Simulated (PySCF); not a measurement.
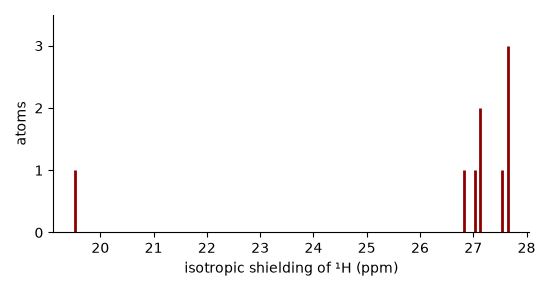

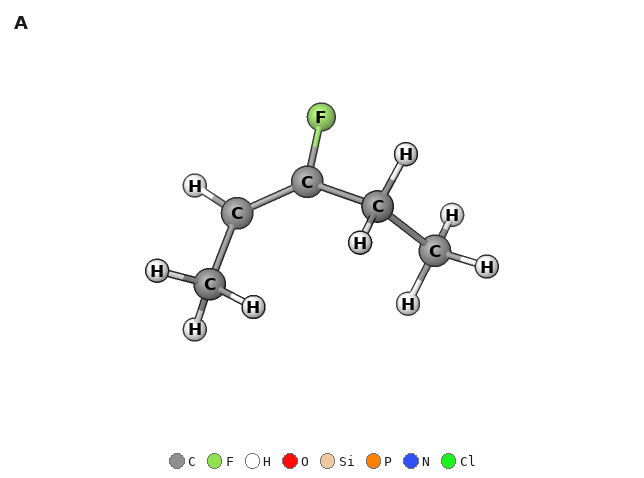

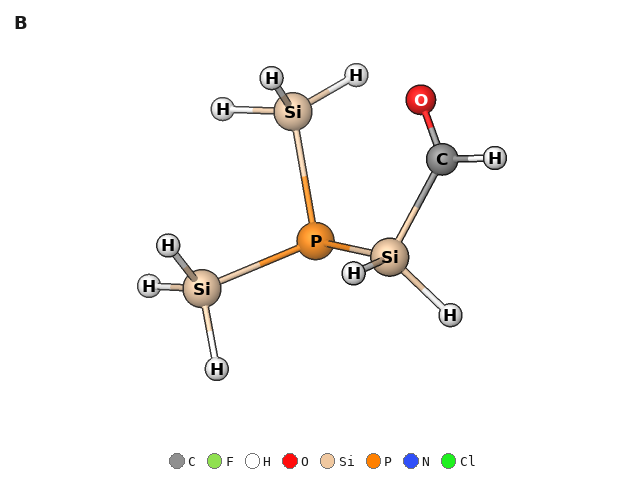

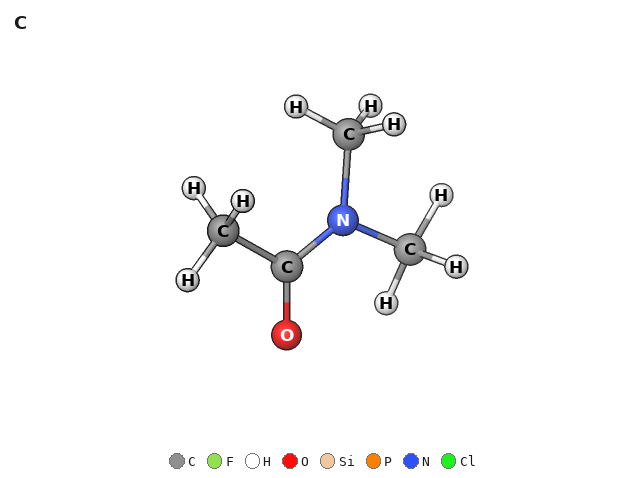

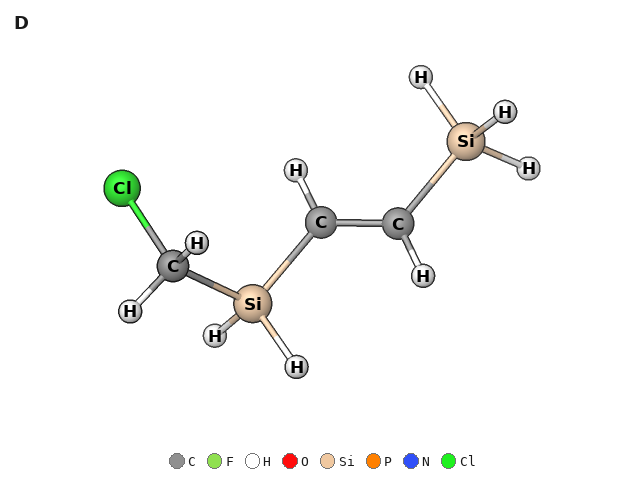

The sticks are computed shieldings of one of the molecules, for one fixed geometry (GFN2-xTB) with near-equal lines merged to their mean. Low shielding means a high chemical shift. Method: GIAO PBE0/pcSseg-1 NMR shielding, non-relativistic, gas phase (PySCF 2.14.0).

> Match the spectrum to a structure.

B, `O=C[SiH2]P([SiH3])[SiH3]`. Its 9 H atoms give lines at 19.52, 26.83, 27.03, 27.13 (2 atoms), 27.54, 27.64 (3 atoms) ppm.

The geometry is semi-empirical. Around P, Si such bond lengths and angles can be off by a tenth of an ångström or more and by several degrees, and values that hang on the shape move with them.

Run times: 4 timed runs behind this (PBE0/pcSseg-1 NMR shielding; inputs of 15 atoms) needed 12 to 23 s of wall time each, on one thread (processor not recorded).
